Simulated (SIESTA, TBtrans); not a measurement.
# Green-function transport: 1,7-heptanedithiolate between adatoms on two Au(111) faces, 3 x 3 cell

A study of how the conductance of 1,7-heptanedithiolate between adatoms on two Au(111) faces, 3 x 3 cell changes with the level of theory. The current runs along the third cell vector; the first and last atoms are layers of the leads.

Calculated with SIESTA 5.4.2 and TBtrans 5.4.2; PBE, numerical atomic orbitals (DZP), PseudoDojo norm-conserving files converted to PSML; other levels are named step by step, in the first sound run; inputs show where later runs differ.

## 1. Set-up

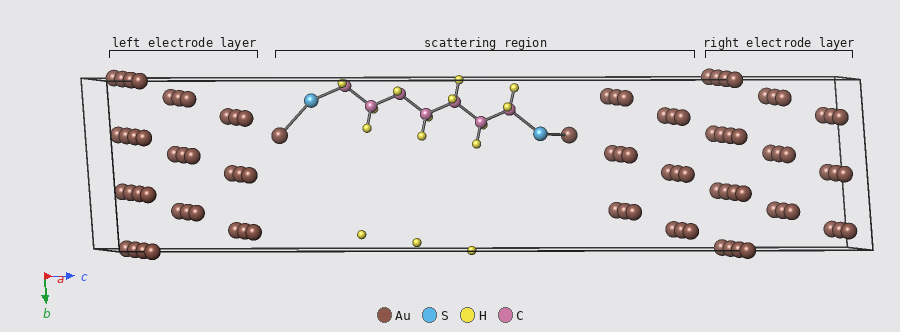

The starting structure, seen from the side, with the c axis across the page (gold brown, sulfur blue, hydrogen yellow, carbon pink). Bonds to atoms that aren't drawn are left out. Some periodic images of atoms are drawn too.

The cell holds 97 atoms: 74 Au, 2 S, 14 H and 7 C. Its edges and angles: a = 8.846 Å, b = 8.846 Å, c = 34.407 Å, α = 90.0°, β = 90.0°, γ = 60.0°. Regions: left electrode layer, 27 atoms (27 Au); scattering region, 43 atoms (20 Au, 2 S, 14 H and 7 C); right electrode layer, 27 atoms (27 Au). The structure's axis is c.

## 2. The electrode

First the electrode alone: a periodic run of one principal layer, saved for the self-energies. Its Fermi level is the reference for all that follows.

File ELEC.fdf:

```
SystemLabel ELEC
NumberOfAtoms 27
NumberOfSpecies 4
%block ChemicalSpeciesLabel
  1 79 Au
  2 16 S
  3 1 H
  4 6 C
%endblock ChemicalSpeciesLabel
LatticeConstant 1.0 Ang
%block LatticeVectors
  8.845906 0.000000 0.000000
  4.422953 7.660779 0.000000
  0.000000 0.000000 7.222652
%endblock LatticeVectors
AtomicCoordinatesFormat Ang
%block AtomicCoordinatesAndAtomicSpecies
  0.000000 0.000000 1.203775 1
  1.474318 2.553593 1.203775 1
  2.948635 5.107186 1.203775 1
  2.948635 0.000000 1.203775 1
  4.422953 2.553593 1.203775 1
  5.897271 5.107186 1.203775 1
  5.897271 0.000000 1.203775 1
  7.371588 2.553593 1.203775 1
  8.845906 5.107186 1.203775 1
  1.474318 0.851198 3.611326 1
  2.948635 3.404791 3.611326 1
  4.422953 5.958384 3.611326 1
  4.422953 0.851198 3.611326 1
  5.897271 3.404791 3.611326 1
  7.371588 5.958384 3.611326 1
  7.371588 0.851198 3.611326 1
  8.845906 3.404791 3.611326 1
  10.320223 5.958384 3.611326 1
  2.948635 1.702395 6.018877 1
  4.422953 4.255988 6.018877 1
  5.897271 6.809581 6.018877 1
  5.897271 1.702395 6.018877 1
  7.371588 4.255988 6.018877 1
  8.845906 6.809581 6.018877 1
  8.845906 1.702395 6.018877 1
  10.320223 4.255988 6.018877 1
  11.794541 6.809581 6.018877 1
%endblock AtomicCoordinatesAndAtomicSpecies
XC.Functional GGA
XC.Authors PBE
PAO.BasisSize DZP
PAO.EnergyShift 0.01 Ry
PAO.SplitNorm 0.15
Mesh.Cutoff 300 Ry
ElectronicTemperature 300 K
Spin non-polarized
MaxSCFIterations 200
SCF.MustConverge true
SCF.DM.Tolerance 0.0001
SCF.H.Tolerance 0.001 eV
SCF.Mixer.Method Pulay
SCF.Mixer.Weight 0.05
SCF.Mixer.History 10
WriteMullikenPop 1
%block kgrid.MonkhorstPack
  4 0 0 0.0
  0 4 0 0.0
  0 0 14 0.0
%endblock kgrid.MonkhorstPack
Diag.ParallelOverK true
TS.HS.Save true
TS.DE.Save true
```

Command:

```
OMP_NUM_THREADS=1 mpirun -n 4 siesta ELEC.fdf > dzp.lead.out
```

The log of the run:

```text
[set-up: chosen lines alone; mixer, timer, moment and ruler lines and repeats of a warning are left out throughout]
                           *  WELCOME TO SIESTA  *
reinit: Reading from file ELEC.fdf
reinit: System Label: ELEC
Semicore shell(s) with  8 electrons included in the valence for Au
%block PAO.Basis                 # Define Basis set
# WARNING: This information might be incomplete!
Au                    5                    # Species label, number of l-shells
 n=5   0   1                         # n, l, Nzeta
   2.437
   1.000
 n=6   0   2                         # n, l, Nzeta
   6.130      4.444
   1.000      1.000
 n=5   1   1                         # n, l, Nzeta
   2.867
   1.000
 n=6   1   1                         # n, l, Nzeta
   6.130
   1.000
 n=5   2   2                         # n, l, Nzeta
   4.668      3.122
   1.000      1.000
S                     2                    # Species label, number of l-shells
 n=3   0   2                         # n, l, Nzeta
   4.449      3.085
   1.000      1.000
 n=3   1   2 P   1                   # n, l, Nzeta, Polarization, NzetaPol
   5.501      3.851
   1.000      1.000
H                     1                    # Species label, number of l-shells
 n=1   0   2 P   1                   # n, l, Nzeta, Polarization, NzetaPol
   5.233      3.529
   1.000      1.000
C                     2                    # Species label, number of l-shells
 n=2   0   2                         # n, l, Nzeta
   4.484      3.048
   1.000      1.000
 n=2   1   2 P   1                   # n, l, Nzeta, Polarization, NzetaPol
   5.436      3.692
   1.000      1.000
%endblock PAO.Basis
siesta: System type = bulk
initatomlists: Number of atoms, orbitals, and projectors:     27   513   675
redata: Spin configuration                          = none
redata: Mesh Cutoff                                 =   300.0000 Ry
redata: Max. number of SCF Iter                     =      200
Total number of electrons:   513.000000
siesta: k-grid: Number of k-points = 124
Attempting to read DM from file... Failed...
InitMesh: MESH = 80 x 80 x 80 = 512000
InitMesh: Mesh cutoff (required, used) =   300.000   301.395 Ry
[...]
iscf     Eharris(eV)        E_KS(eV)     FreeEng(eV)     dDmax    Ef(eV) dHmax(eV)
   scf:    1  -108627.005085  -108759.407909  -108759.448964  1.796324  0.653290 11.994354
   scf:    2  -108798.777836  -108779.452378  -108779.488144  0.102115  0.378191 10.612743
   scf:    3  -108880.735139  -108849.945371  -108849.964465  0.660068 -1.448376  0.142286
   scf:    4  -108849.634711  -108849.823436  -108849.842462  0.023311 -1.532359  0.323848
   scf:    5  -108850.010333  -108849.955960  -108849.975327  0.023031 -1.576852  0.017772
   scf:    6  -108849.952146  -108849.954260  -108849.973635  0.001947 -1.564589  0.047842
   scf:    7  -108849.957882  -108849.956253  -108849.975537  0.001714 -1.565677  0.022636
   scf:    8  -108849.956871  -108849.956821  -108849.976017  0.002045 -1.568206  0.010495
mix: Pulay -- inversion failed, > SVD [rank/size] 3 / 7
   scf:    9  -108849.956893  -108849.956868  -108849.976076  0.000442 -1.566187  0.001778
   scf:   10  -108849.956864  -108849.956866  -108849.976079  0.000090 -1.566223  0.000473
SCF Convergence by DM+H criterion
max |DM_out - DM_in|         :     0.0000899296
max |H_out - H_in|      (eV) :     0.0004730189
SCF cycle converged after 10 iterations
[...]
siesta: E_KS(eV) =          -108849.9569
[...]
Max    0.017453    constrained
[...]
siesta: Final energy (eV):
siesta:  Band Struct. =  -16898.982549
siesta:       Kinetic =   31191.780470
siesta:       Hartree =   19979.681488
siesta:         Edftu =       0.000000
siesta:       Eso     =       0.000000
siesta:    Ext. field =       0.000000
siesta:         Exch. =  -18010.371969
siesta:         Corr. =   -1113.691169
siesta:     Bulk bias =       0.000000
siesta:   Exch.-corr. =  -19124.063138
siesta:  Ion-electron =  -74327.798215
siesta:       Ion-ion =  -66569.557471
siesta:       Ekinion =       0.000000
siesta: D3 dispersion =       0.000000
siesta:         Total = -108849.956866
siesta:         Fermi =      -1.566223
[...]
WARNING: BASIS_ENTHALPY and BASIS_HARRIS_ENTHALPY files are deprecated. They will be removed in future releases.
[...]
Mulliken Atomic Populations:
Atom #   charge [q] valence [e]  Species
     1    -0.000243   19.000243  Au
     2     0.000006   18.999994  Au
     3     0.000006   18.999994  Au
     4     0.000006   18.999994  Au
     5     0.000020   18.999980  Au
     6     0.000006   18.999994  Au
     7     0.000006   18.999994  Au
     8     0.000006   18.999994  Au
     9    -0.000070   19.000070  Au
    10     0.000094   18.999906  Au
    11     0.000011   18.999989  Au
    12     0.000094   18.999906  Au
    13     0.000011   18.999989  Au
    14     0.000011   18.999989  Au
    15     0.000065   18.999935  Au
    16     0.000094   18.999906  Au
    17     0.000065   18.999935  Au
    18     0.000065   18.999935  Au
    19    -0.000007   19.000007  Au
    20    -0.000007   19.000007  Au
    21    -0.000100   19.000100  Au
    22    -0.000007   19.000007  Au
    23     0.000023   18.999977  Au
    24     0.000023   18.999977  Au
    25    -0.000100   19.000100  Au
    26     0.000022   18.999978  Au
    27    -0.000100   19.000100  Au
--------------------
 Total     0.000000
[...]
Job completed
Job completed
```

Run time: 2.9 min. Hardware: 4 MPI ranks of Arm Neoverse V1, shared host; peak memory 1.1 GiB.

This step gave:

```
free energy                                    : -108849.9761 eV
Fermi energy                                   : -1.566 eV
orbitals                                       : 513
largest coupling past the next principal layer : 0 eV
```

SIESTA lists orbital radii in bohr. The longest on the lead's atoms, 6.13 bohr, is 3.24 Å, so two such orbitals overlap up to 6.49 Å; the nearest atoms of layers two apart are 9.78 Å apart. The projectors of the pseudopotentials let the Hamiltonian reach a little farther than the overlap.

The open system couples each principal layer to its neighbours alone. The stored Hamiltonian has no element past the next layer.

## 3. The junction at zero bias, case PBE, DZP

This step: PBE, numerical atomic orbitals (DZP), PseudoDojo norm-conserving files converted to PSML; periodic run of the junction (SIESTA 5.4.2).

The junction runs as a periodic cell, and its Hamiltonian is saved for the transmission.

File DEV.fdf:

```
SystemLabel DEV
NumberOfAtoms 97
NumberOfSpecies 4
%block ChemicalSpeciesLabel
  1 79 Au
  2 16 S
  3 1 H
  4 6 C
%endblock ChemicalSpeciesLabel
LatticeConstant 1.0 Ang
%block LatticeVectors
  8.845906 0.000000 0.000000
  4.422953 7.660779 0.000000
  0.000000 0.000000 34.406911
%endblock LatticeVectors
AtomicCoordinatesFormat Ang
%block AtomicCoordinatesAndAtomicSpecies
  0.000000 0.000000 1.203775 1
  1.474318 2.553593 1.203775 1
  2.948635 5.107186 1.203775 1
  2.948635 0.000000 1.203775 1
  4.422953 2.553593 1.203775 1
  5.897271 5.107186 1.203775 1
  5.897271 0.000000 1.203775 1
  7.371588 2.553593 1.203775 1
  8.845906 5.107186 1.203775 1
  1.474318 0.851198 3.611326 1
  2.948635 3.404791 3.611326 1
  4.422953 5.958384 3.611326 1
  4.422953 0.851198 3.611326 1
  5.897271 3.404791 3.611326 1
  7.371588 5.958384 3.611326 1
  7.371588 0.851198 3.611326 1
  8.845906 3.404791 3.611326 1
  10.320223 5.958384 3.611326 1
  2.948635 1.702395 6.018877 1
  4.422953 4.255988 6.018877 1
  5.897271 6.809581 6.018877 1
  5.897271 1.702395 6.018877 1
  7.371588 4.255988 6.018877 1
  8.845906 6.809581 6.018877 1
  8.845906 1.702395 6.018877 1
  10.320223 4.255988 6.018877 1
  11.794541 6.809581 6.018877 1
  4.422953 2.553593 8.185672 1
  3.614400 0.980635 9.733060 2
  5.553492 0.172668 10.890907 3
[... 61 atom lines left out ...]
  5.897271 1.702395 33.203136 1
  7.371588 4.255988 33.203136 1
  8.845906 6.809581 33.203136 1
  8.845906 1.702395 33.203136 1
  10.320223 4.255988 33.203136 1
  11.794541 6.809581 33.203136 1
%endblock AtomicCoordinatesAndAtomicSpecies
XC.Functional GGA
XC.Authors PBE
PAO.BasisSize DZP
PAO.EnergyShift 0.01 Ry
PAO.SplitNorm 0.15
Mesh.Cutoff 300 Ry
ElectronicTemperature 300 K
Spin non-polarized
MaxSCFIterations 200
SCF.MustConverge true
SCF.DM.Tolerance 0.0001
SCF.H.Tolerance 0.001 eV
SCF.Mixer.Method Pulay
SCF.Mixer.Weight 0.05
SCF.Mixer.History 10
WriteMullikenPop 1
%block kgrid.MonkhorstPack
  4 0 0 0.0
  0 4 0 0.0
  0 0 2 0.0
%endblock kgrid.MonkhorstPack
%block TS.Elecs
  Left
  Right
%endblock TS.Elecs
%block TS.Elec.Left
  HS ELEC.TSHS
  chemical-potential Left
  semi-inf-direction -A3
  electrode-position 1
  bulk false
  Eta 0.0001 eV
  Out-of-core true
  tbt.Out-of-core false
%endblock TS.Elec.Left
%block TS.Elec.Right
  HS ELEC.TSHS
  chemical-potential Right
  semi-inf-direction +A3
  electrode-position end -1
  bulk false
  Eta 0.0001 eV
  Out-of-core true
  tbt.Out-of-core false
%endblock TS.Elec.Right
%block TS.ChemPots
  Left
  Right
%endblock TS.ChemPots
%block TS.ChemPot.Left
  mu V/2
  contour.eq
    begin
      C-Left
      T-Left
    end
%endblock TS.ChemPot.Left
%block TS.Contour.C-Left
  part circle
  from -130.0 eV + V/2 to -10 kT + V/2
  points 40
  method g-legendre
%endblock TS.Contour.C-Left
%block TS.Contour.T-Left
  part tail
  from prev to inf
  points 10
  method g-fermi
%endblock TS.Contour.T-Left
%block TS.ChemPot.Right
  mu -V/2
  contour.eq
    begin
      C-Right
      T-Right
    end
%endblock TS.ChemPot.Right
%block TS.Contour.C-Right
  part circle
  from -130.0 eV - V/2 to -10 kT - V/2
  points 40
  method g-legendre
%endblock TS.Contour.C-Right
%block TS.Contour.T-Right
  part tail
  from prev to inf
  points 10
  method g-fermi
%endblock TS.Contour.T-Right
TS.Elecs.Neglect.Principal true
TS.Contours.Eq.Pole 2.5 eV
%block TS.Contours.nEq
  neq
%endblock TS.Contours.nEq
%block TS.Contour.nEq.neq
  part line
  from -|V|/2 - 5 kT to |V|/2 + 5 kT
  delta 0.02 eV
  method mid-rule
%endblock TS.Contour.nEq.neq
SaveElectrostaticPotential true
DM.UseSaveDM true
SolutionMethod diagon
TS.HS.Save true
```

Command:

```
OMP_NUM_THREADS=1 mpirun -n 4 siesta DEV.fdf > dzp.scf0.out
```

The log of the run:

```text
[set-up: chosen lines alone; mixer, timer, moment and ruler lines and repeats of a warning are left out throughout]
                           *  WELCOME TO SIESTA  *
reinit: Reading from file DEV.fdf
reinit: System Label: DEV
Semicore shell(s) with  8 electrons included in the valence for Au
# WARNING: This information might be incomplete!
siesta: System type = bulk
initatomlists: Number of atoms, orbitals, and projectors:     97  1593  2012
redata: Spin configuration                          = none
redata: Mesh Cutoff                                 =   300.0000 Ry
redata: Max. number of SCF Iter                     =      200
Total number of electrons:  1460.000000
siesta: k-grid: Number of k-points = 23
Attempting to read DM from file... Failed...
InitMesh: MESH = 80 x 80 x 360 = 2304000
InitMesh: Mesh cutoff (required, used) =   300.000   301.395 Ry
[...]
iscf     Eharris(eV)        E_KS(eV)     FreeEng(eV)     dDmax    Ef(eV) dHmax(eV)
   scf:    1  -298202.709598  -299547.640719  -299547.708144  1.925045  0.204744 72.092102
   scf:    2  -295801.926592  -298926.379342  -298926.480308  1.017070 -1.118262 96.929048
   scf:    3  -299332.539275  -300007.718768  -300007.797384  0.840523 -0.851357 41.798767
   scf:    4  -300256.247647  -300150.363235  -300150.466521  0.275263 -1.541786 20.429003
   scf:    5  -300028.372893  -300182.533612  -300182.606724  0.934536 -2.680690 31.058542
   scf:    6  -300265.195577  -300227.919871  -300227.983103  0.295398 -2.682704 21.395425
   scf:    7  -300286.654146  -300281.885683  -300281.953780  0.531658 -2.886751  5.427758
   scf:    8  -300281.603080  -300283.297986  -300283.356889  0.088190 -2.942695  5.317195
   scf:    9  -300281.106306  -300282.303637  -300282.361305  0.027399 -2.875296  6.165271
   scf:   10  -300283.124543  -300282.885144  -300282.942984  0.035770 -2.775263  6.483891
   scf:   11  -300286.638800  -300285.056386  -300285.114530  0.031243 -2.835990  3.979647
   scf:   12  -300286.602078  -300286.005872  -300286.066492  0.033290 -2.883093  1.673413
   scf:   13  -300282.092424  -300285.137810  -300285.204999  0.125302 -2.924753  3.669716
   scf:   14  -300286.656120  -300286.182220  -300286.245671  0.070470 -2.904918  0.965037
   scf:   15  -300286.029490  -300286.112048  -300286.176121  0.011286 -2.907351  1.379167
   scf:   16  -300285.413332  -300286.094328  -300286.154212  0.063764 -2.862552  1.518426
   scf:   17  -300286.296910  -300286.207402  -300286.268185  0.011818 -2.870370  0.945490
   scf:   18  -300286.308370  -300286.268968  -300286.330628  0.011832 -2.877553  0.406735
   scf:   19  -300286.250765  -300286.278536  -300286.341275  0.015898 -2.886043  0.283182
   scf:   20  -300286.286547  -300286.284727  -300286.347235  0.005062 -2.884439  0.034263
   scf:   21  -300286.284038  -300286.284463  -300286.347081  0.001183 -2.884911  0.074416
   scf:   22  -300286.285005  -300286.284951  -300286.347485  0.001691 -2.884171  0.010389
   scf:   23  -300286.284635  -300286.284860  -300286.347475  0.001065 -2.884411  0.034758
   scf:   24  -300286.283015  -300286.284504  -300286.346966  0.002603 -2.883218  0.088414
   scf:   25  -300286.284702  -300286.284987  -300286.347598  0.002319 -2.884636  0.011788
   scf:   26  -300286.284805  -300286.284908  -300286.347549  0.000431 -2.885012  0.029541
   scf:   27  -300286.285043  -300286.284990  -300286.347617  0.000501 -2.884983  0.010239
   scf:   28  -300286.285020  -300286.285008  -300286.347626  0.000207 -2.884915  0.000903
   scf:   29  -300286.285008  -300286.285008  -300286.347626  0.000017 -2.884941  0.000485
SCF Convergence by DM+H criterion
max |DM_out - DM_in|         :     0.0000166081
max |H_out - H_in|      (eV) :     0.0004849958
SCF cycle converged after 29 iterations
[...]
siesta: E_KS(eV) =          -300286.2850
[...]
Max    1.296188    constrained
[...]
[... cut ...]
[...]
siesta: Final energy (eV):
siesta:  Band Struct. =  -48533.528151
siesta:       Kinetic =   86723.006260
siesta:       Hartree = 1257284.981811
siesta:         Edftu =       0.000000
siesta:       Eso     =       0.000000
siesta:    Ext. field =       0.000000
siesta:         Exch. =  -50017.974346
siesta:         Corr. =   -3105.393662
siesta:     Bulk bias =       0.000000
siesta:   Exch.-corr. =  -53123.368008
siesta:  Ion-electron =-2611442.599394
siesta:       Ion-ion = 1020271.694322
siesta:       Ekinion =       0.000000
siesta: D3 dispersion =       0.000000
siesta:         Total = -300286.285008
siesta:         Fermi =      -2.884941
[...]
WARNING: BASIS_ENTHALPY and BASIS_HARRIS_ENTHALPY files are deprecated. They will be removed in future releases.
[...]
dhscf: Vacuum level (max, mean) =    1.823125    1.437333 eV
[...]
Job completed
Job completed
```

Run time: 53 min. Hardware: 4 MPI ranks; peak memory 1.8 GiB.

Numbers from this step:

```
free energy  : -300286.3476 eV
Fermi energy : -2.885 eV
orbitals     : 1593
```

This run is periodic; the leads' self-energies come in only at the next step. The largest force on an atom between the electrode layers is 1.3 eV/Å, so this geometry lies well off its minimum at this level.

[end of part 1 of 2]

[Logs are printed without paths, hosts, clocks, repeated set-up lines and the standing remarks that a program may print on its own settings, such as how far it seeks lower states.]

[Hosts, paths, dates, database ids (printed as entryN), source tags and the programs' standing remarks are cut or masked in the printed files.]

[The hand estimate by Mott's formula is printed only where it lies within 25 % of the full integral.]
